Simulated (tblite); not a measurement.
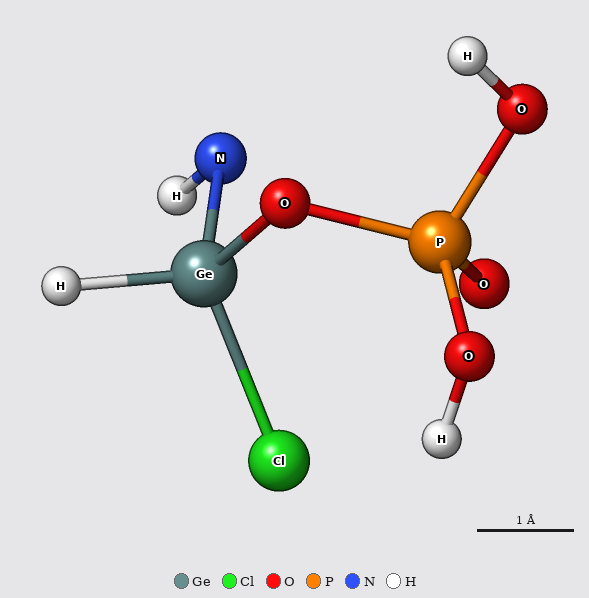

Figure 1. The input geometry (ball-and-stick view, seen at a tilt). Sticks mark near contacts. Bond lengths as drawn: Cl–Ge 2.15 Å, Ge–H 1.53 Å, Ge–N 1.88 Å, Ge–O 1.77 Å, H–N 1.04 Å, H–O 0.98 to 0.99 Å and O–P 1.50 to 1.69 Å.

**Geometry relaxation, with input and output: GePNH$_{4}$ClO$_{4}$**

- system: GePNH$_{4}$ClO$_{4}$, multiplicity 2
- method: GFN2-xTB geometry optimisation, gas phase (tblite 0.8.0)

## Input file
```
{"job": {"kind": "relax", "xc": "GFN2-xTB", "basis": "xTB"}, "charge": 0, "multiplicity": 2}
Ge    -1.462203     0.360293     0.494406
Cl    -1.852772    -1.550962    -0.414951
O      0.204172     0.463594     1.090617
P      1.238962    -0.343634     0.065906
O      0.667665    -0.531070    -1.307509
O      1.660037    -1.825533     0.736468
O      2.646404     0.593630    -0.047743
N     -1.683708     1.793078    -0.705046
H     -2.427989     0.560369     1.667406
H      0.917555    -2.451749     0.585241
H      2.749074     1.116433     0.782326
H     -2.637291     1.772413    -1.113452
```

The first line tells a small driver script what to run in tblite; the rest is the geometry in Å.

Run on 1 CPU thread, shared host.

Launched with:
```bash
OMP_NUM_THREADS=1 python <driver script> task.json out
```

## The program's output
```
step      E/eV     max force
  0    -825.40062    3.318
  1    -825.82078    2.126
  2    -826.06232    1.968
  3    -826.11782    0.590
  4    -826.16554    0.624
  5    -826.20240    0.920
  6    -826.23199    0.669
  7    -826.24502    0.315
  8    -826.25744    0.366
  9    -826.27433    0.643
 10    -826.29838    0.766
 11    -826.31712    0.477
 12    -826.32819    0.346
 13    -826.33738    0.366
 14    -826.34584    0.407
 15    -826.35341    0.320
 16    -826.35945    0.259
 17    -826.36325    0.177
 18    -826.36563    0.156
 19    -826.36792    0.158
 20    -826.37074    0.170
 21    -826.37460    0.201
 22    -826.37904    0.268
 23    -826.38297    0.231
 24    -826.38613    0.137
 25    -826.38855    0.162
 26    -826.39022    0.206
 27    -826.39201    0.141
 28    -826.39364    0.099
 29    -826.39510    0.127
 30    -826.39757    0.210
 31    -826.40075    0.241
 32    -826.40356    0.167
 33    -826.40547    0.119
 34    -826.40703    0.116
 35    -826.40832    0.139
 36    -826.40927    0.110
 37    -826.40983    0.094
 38    -826.41030    0.079
 39    -826.41086    0.089
 40    -826.41182    0.089
 41    -826.41236    0.053
 42    -826.41277    0.058
 43    -826.41321    0.072
 44    -826.41400    0.130
 45    -826.41522    0.163
 46    -826.41658    0.133
 47    -826.41754    0.075
 48    -826.41814    0.072
 49    -826.41882    0.091
 50    -826.42017    0.152
 51    -826.42234    0.186
 52    -826.42515    0.172
 53    -826.42630    0.143
 54    -826.42744    0.113
 55    -826.42795    0.089
 56    -826.42902    0.078
 57    -826.42991    0.108
 58    -826.43151    0.106
 59    -826.43352    0.126
 60    -826.43629    0.171
 61    -826.43943    0.160
 62    -826.44208    0.158
 63    -826.44333    0.106
 64    -826.44417    0.109
 65    -826.44531    0.093
 66    -826.44858    0.172
 67    -826.45124    0.182
 68    -826.45496    0.193
 69    -826.45772    0.207
 70    -826.46076    0.179
 71    -826.46353    0.184
 72    -826.46278    0.251
 73    -826.46704    0.253
 74    -826.47012    0.258
 75    -826.47344    0.191
 76    -826.47794    0.134
 77    -826.48266    0.194
 78    -826.48767    0.218
 79    -826.49211    0.184
 80    -826.49475    0.100
 81    -826.49604    0.099
 82    -826.49716    0.076
 83    -826.49792    0.068
 84    -826.49834    0.049
 85    -826.49879    0.053
 86    -826.49935    0.067
 87    -826.49988    0.075
 88    -826.50025    0.060
 89    -826.50055    0.047
 90    -826.50083    0.044
 91    -826.50107    0.057
 92    -826.50130    0.048
 93    -826.50156    0.062
 94    -826.50184    0.057
 95    -826.50214    0.048
 96    -826.50240    0.050
 97    -826.50261    0.035
 98    -826.50283    0.035
 99    -826.50310    0.042
100    -826.50345    0.052
101    -826.50394    0.074
102    -826.50460    0.091
103    -826.50542    0.088
104    -826.50620    0.064
105    -826.50674    0.051
106    -826.50705    0.039
107    -826.50722    0.033
108    -826.50734    0.031
109    -826.50744    0.026
110    -826.50755    0.028
111    -826.50767    0.037
112    -826.50791    0.052
113    -826.50822    0.051
114    -826.50853    0.043
115    -826.50877    0.040
116    -826.50894    0.037
117    -826.50906    0.040
118    -826.50915    0.028
119    -826.50921    0.022
120    -826.50927    0.026
121    -826.50934    0.028
122    -826.50942    0.026
123    -826.50951    0.020
124    -826.50957    0.021
125    -826.50960    0.022
126    -826.50963    0.018
127    -826.50966    0.016
128    -826.50970    0.019
129    -826.50974    0.028
130    -826.50980    0.041
131    -826.50990    0.051
132    -826.51008    0.054
133    -826.51034    0.050
134    -826.51057    0.040
135    -826.51070    0.026
136    -826.51074    0.016
137    -826.51076    0.013
138    -826.51078    0.014
139    -826.51081    0.010
140    -826.51083    0.012
141    -826.51085    0.011
142    -826.51086    0.011
143    -826.51087    0.010
144    -826.51088    0.008
145    -826.51089    0.006
```

## Trajectory as extended XYZ (Å, eV, eV/Å), 9 of the 26 frames kept, from step=0 to step=145
```
12
Properties=species:S:1:pos:R:3:forces:R:3 step=0 energy=-825.40062
Ge   -1.4622    0.3603    0.4944   -0.8800   1.0320  -1.5300
Cl   -1.8528   -1.5510   -0.4150   -0.0310   0.3950   0.4450
O     0.2042    0.4636    1.0906    1.5130  -1.3920  -0.7850
P     1.2390   -0.3436    0.0659    0.8660   0.2850  -2.0680
O     0.6677   -0.5311   -1.3075    0.7750   0.3020   2.3140
O     1.6600   -1.8255    0.7365   -1.1910   1.7380  -0.4250
O     2.6464    0.5936   -0.0477   -2.4140  -1.1510   1.9630
N    -1.6837    1.7931   -0.7050   -0.6100  -1.3180   0.7270
H    -2.4280    0.5604    1.6674    0.3960  -0.1180   0.1160
H     0.9176   -2.4517    0.5852    0.8030   0.6890   0.0410
H     2.7491    1.1164    0.7823    0.0000  -0.5990  -0.9570
H    -2.6373    1.7724   -1.1135    0.7750   0.1380   0.1590
12
Properties=species:S:1:pos:R:3:forces:R:3 step=18 energy=-826.36563
Ge   -1.5474    0.3688    0.4287   -0.0420  -0.0140   0.0290
Cl   -2.0292   -1.5626   -0.2583   -0.0020   0.0620  -0.0030
O     0.1557    0.3603    0.9205    0.0570  -0.1450  -0.0130
P     1.2237   -0.3192   -0.0377   -0.1020  -0.0290   0.0260
O     0.7387   -0.5629   -1.3928    0.0260  -0.0160  -0.0020
O     1.6544   -1.6398    0.7531    0.0150   0.0440   0.0080
O     2.4878    0.5980    0.0756    0.1070   0.0740  -0.0420
N    -1.7333    1.6978   -0.6940    0.0210   0.0400  -0.0130
H    -2.1039    0.5457    1.8199   -0.0910   0.0910   0.0370
H     1.0871   -2.3781    0.5336    0.0560   0.0320  -0.0460
H     2.6283    0.9605    0.9494   -0.0110  -0.0710   0.0300
H    -2.5420    1.8885   -1.2645   -0.0340  -0.0670  -0.0110
12
Properties=species:S:1:pos:R:3:forces:R:3 step=36 energy=-826.40927
Ge   -1.5904    0.4083    0.4637   -0.0080   0.0010   0.0410
Cl   -2.1956   -1.4802   -0.2264   -0.0140   0.0020   0.0180
O     0.1028    0.2433    0.9459    0.0270  -0.0280   0.0020
P     1.2152   -0.3213   -0.0389   -0.0870  -0.0030   0.0680
O     0.7465   -0.5630   -1.3985    0.0230  -0.0040   0.0530
O     1.7544   -1.6159    0.7310    0.0220   0.0270  -0.0130
O     2.4114    0.6853    0.1122    0.0350   0.0170  -0.0360
N    -1.7591    1.7116   -0.7025    0.0170  -0.0200  -0.0050
H    -2.1338    0.7301    1.8401    0.0010  -0.0240  -0.0320
H     1.3267   -2.4127    0.4230   -0.0110   0.0280  -0.0450
H     2.6819    0.8006    1.0231   -0.0240  -0.0180  -0.0200
H    -2.5402    1.7706   -1.3391    0.0170   0.0210  -0.0320
12
Properties=species:S:1:pos:R:3:forces:R:3 step=54 energy=-826.42744
Ge   -1.6262    0.3948    0.5086    0.0170  -0.0290   0.0290
Cl   -2.3425   -1.4823   -0.0934    0.0030  -0.0240  -0.0180
O     0.0439    0.1449    1.0816    0.0160  -0.0120   0.0520
P     1.1297   -0.2985    0.0256   -0.0370  -0.0140   0.0060
O     0.5940   -0.5163   -1.3165   -0.0290  -0.0060  -0.0280
O     1.7826   -1.5983    0.6886    0.0710   0.0820  -0.0300
O     2.2769    0.7740    0.1174    0.0350  -0.0200  -0.0020
N    -1.5736    1.6303   -0.7347   -0.0380   0.0330  -0.0240
H    -2.2197    0.7868    1.8398    0.0090   0.0420   0.0010
H     1.5165   -2.3754    0.2034   -0.0420  -0.0620  -0.0130
H     2.7145    0.7779    0.9679   -0.0390   0.0190   0.0360
H    -2.2764    1.7191   -1.4545    0.0350  -0.0110  -0.0080
12
Properties=species:S:1:pos:R:3:forces:R:3 step=72 energy=-826.46278
Ge   -1.6560    0.3398    0.5818   -0.0240   0.1100   0.0950
Cl   -2.4139   -1.5597    0.1348   -0.1150   0.0120  -0.0630
O     0.0118   -0.1160    1.2538    0.1450  -0.0050  -0.1950
P     0.9935   -0.2668    0.0418   -0.0110  -0.0190   0.0450
O     0.2831   -0.3330   -1.2540    0.0520   0.0540   0.0040
O     1.8835   -1.5522    0.3327   -0.0730   0.0610   0.0240
O     2.0308    0.9016    0.1142    0.0700   0.0250   0.0640
N    -1.2037    1.5154   -0.6638   -0.0170  -0.1900  -0.1630
H    -2.2148    0.9227    1.8572   -0.0020  -0.0090  -0.0450
H     1.4452   -2.3586    0.0660   -0.0170  -0.0060   0.0000
H     2.4255    0.9873    0.9818    0.0040   0.0180  -0.0120
H    -1.5651    1.4765   -1.6126   -0.0110  -0.0510   0.2450
12
Properties=species:S:1:pos:R:3:forces:R:3 step=96 energy=-826.50240
Ge   -1.6577    0.3555    0.5996    0.0320  -0.0250  -0.0020
Cl   -2.6320   -1.4543    0.1786   -0.0060  -0.0200   0.0040
O     0.0066   -0.1889    1.1926   -0.0390   0.0310   0.0020
P     1.0355   -0.2417    0.0182    0.0220   0.0050  -0.0020
O     0.3861   -0.2278   -1.3100    0.0120   0.0050   0.0130
O     1.9184   -1.5355    0.2840   -0.0080   0.0000  -0.0070
O     2.0612    0.9242    0.2221    0.0120  -0.0040   0.0050
N    -1.2039    1.4129   -0.7425   -0.0150   0.0040   0.0160
H    -2.1196    0.9831    1.8875   -0.0070   0.0280  -0.0100
H     1.4652   -2.3390    0.0342   -0.0070  -0.0050  -0.0220
H     2.4355    0.9423    1.1027   -0.0070  -0.0050  -0.0070
H    -1.6754    1.3260   -1.6333    0.0110  -0.0140   0.0100
12
Properties=species:S:1:pos:R:3:forces:R:3 step=114 energy=-826.50853
Ge   -1.6622    0.3575    0.6011    0.0170  -0.0220   0.0020
Cl   -2.6179   -1.4925    0.3002    0.0140   0.0280   0.0030
O     0.0140   -0.1376    1.1919   -0.0200   0.0110   0.0150
P     1.0597   -0.2166    0.0349   -0.0080   0.0250  -0.0060
O     0.4464   -0.1316   -1.3072   -0.0300  -0.0240  -0.0200
O     1.8645   -1.5669    0.2660   -0.0200  -0.0070  -0.0230
O     2.1351    0.8909    0.3003    0.0260   0.0200   0.0200
N    -1.2566    1.3679   -0.7894   -0.0030   0.0030   0.0090
H    -2.1122    1.0699    1.8497   -0.0010  -0.0150  -0.0060
H     1.4242   -2.3111   -0.1424    0.0100   0.0040   0.0120
H     2.4350    0.9113    1.2083    0.0110  -0.0110   0.0090
H    -1.7102    1.2156   -1.6797    0.0040  -0.0110  -0.0150
12
Properties=species:S:1:pos:R:3:forces:R:3 step=132 energy=-826.51008
Ge   -1.6587    0.3619    0.5981    0.0050   0.0160   0.0340
Cl   -2.5517   -1.5167    0.2920    0.0030  -0.0070   0.0040
O     0.0290   -0.0745    1.2018   -0.0290   0.0020  -0.0050
P     1.0649   -0.1937    0.0396   -0.0280   0.0070   0.0100
O     0.4437   -0.0974   -1.2987    0.0080  -0.0010  -0.0100
O     1.8247   -1.5694    0.2683    0.0050  -0.0500  -0.0210
O     2.1793    0.8752    0.3049    0.0050   0.0110  -0.0130
N    -1.2872    1.3721   -0.8038   -0.0050  -0.0080   0.0160
H    -2.1377    1.0507    1.8507    0.0060  -0.0100  -0.0310
H     1.3669   -2.3027   -0.1419    0.0110   0.0310   0.0170
H     2.4797    0.8738    1.2129    0.0180   0.0010   0.0120
H    -1.7332    1.1776   -1.6903    0.0020   0.0080  -0.0120
12
Properties=species:S:1:pos:R:3:forces:R:3 step=145 energy=-826.51089
Ge   -1.6637    0.3569    0.5950   -0.0030   0.0010  -0.0050
Cl   -2.5157   -1.5444    0.3025    0.0000   0.0000  -0.0020
O     0.0280   -0.0480    1.2018    0.0000   0.0050  -0.0010
P     1.0665   -0.1754    0.0427    0.0020  -0.0030  -0.0020
O     0.4519   -0.0635   -1.2973   -0.0050   0.0020   0.0010
O     1.8074   -1.5639    0.2668    0.0050   0.0030   0.0030
O     2.1980    0.8745    0.3131   -0.0060  -0.0020  -0.0010
N    -1.3097    1.3687   -0.8091   -0.0020  -0.0040  -0.0010
H    -2.1620    1.0443    1.8377    0.0040   0.0010  -0.0010
H     1.3248   -2.2902   -0.1250   -0.0010  -0.0040  -0.0020
H     2.5394    0.8286    1.2057    0.0040   0.0010   0.0040
H    -1.7449    1.1694   -1.7001    0.0010   0.0000   0.0060
```

## Summary

| quantity | value |
| --- | --- |
| outcome | converged |
| total energy | −826.5109 eV |
| wall time | 3.7 s |
| peak memory | 0.18 GiB |

Hardware used: one thread of Arm Neoverse V2. The machine was shared with other jobs.
